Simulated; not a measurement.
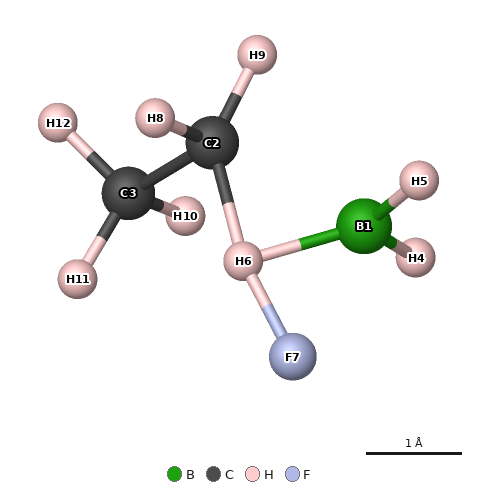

C₂H₈BF, before the constrained relaxation. Style: ball-and-stick. Shown from a free direction.

The reaction that was planned forms B1–F7, C2–H6 and breaks B1–C2, H6–F7 (atoms numbered from 1 in input order).

All numbers below come from RKS PBE0-D4/def2-SVP.

The input:
```yaml
crystal:
  periodic: [false, false, false]
  atoms:
    - {symbol: B, position_ang: [0.026900, 0.556200, 1.389300]}
    - {symbol: C, position_ang: [0.125400, -0.670100, 0.000900]}
    - {symbol: C, position_ang: [-0.428500, -0.254000, -1.364400]}
    - {symbol: H, position_ang: [-0.981900, 1.144800, 1.387600]}
    - {symbol: H, position_ang: [0.496600, 0.137900, 2.375600]}
    - {symbol: H, position_ang: [0.775000, 0.535900, 0.278000]}
    - {symbol: F, position_ang: [1.179100, 1.582300, 0.722500]}
    - {symbol: H, position_ang: [1.078700, -1.194600, -0.109000]}
    - {symbol: H, position_ang: [-0.559900, -1.383200, 0.458500]}
    - {symbol: H, position_ang: [-1.387600, 0.249600, -1.253200]}
    - {symbol: H, position_ang: [0.251400, 0.422900, -1.885000]}
    - {symbol: H, position_ang: [-0.575400, -1.127800, -2.000800]}
basis:
  gaussian: {orbitals: def2-SVP}
hamiltonian: {xc: pbe0, dispersion: d4}
relax: {f_tol: 0.08, max_steps: 120, escape_saddle: false, constraints: [{distance: [0, 6]}, {distance: [1, 5]}, {distance: [0, 1]}, {distance: [5, 6]}]}
```

### Where does the constrained relaxation end?

The optimiser took 4 steps. The largest move after the best rigid fit is that of H9, 0.20 Å. By element the largest moves are H 0.20 Å, C 0.08 Å, F 0.07 Å, B 0.02 Å. Among the contacts that change: B1–H6 1.340 → 1.435 Å, B1–H4 1.168 → 1.203 Å, C2–H9 1.090 → 1.106 Å, C2–H8 1.094 → 1.103 Å. Bond angles that change, for instance: H6–C2–H9 140.7° → 131.8°, C3–C2–H6 96.3° → 100.7°, B1–H6–C2 85.3° → 81.8°.

The structure at the end:

```xyz
12

B     0.0198    0.5505    1.4050
C     0.1726   -0.6110   -0.0333
C    -0.4355   -0.2627   -1.3855
H    -1.0624    1.0733    1.3428
H     0.4676    0.0215    2.3884
H     0.8705    0.5664    0.2492
F     1.1767    1.6019    0.7876
H     1.0941   -1.2131   -0.1116
H    -0.5186   -1.2226    0.5763
H    -1.3798    0.2887   -1.2592
H     0.2386    0.3735   -1.9809
H    -0.6440   -1.1666   -1.9788
```

After the run, drawn alike:

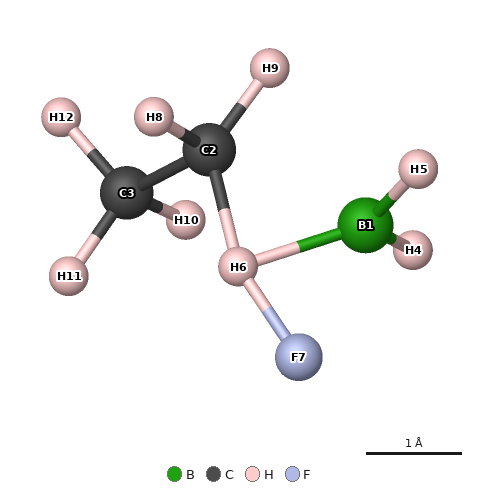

Time and hardware: the PBE0-D4/def2-SVP run behind this (12 atoms in its input) needed 6 s of wall time on 4 threads (processor not recorded). The program was a development build.
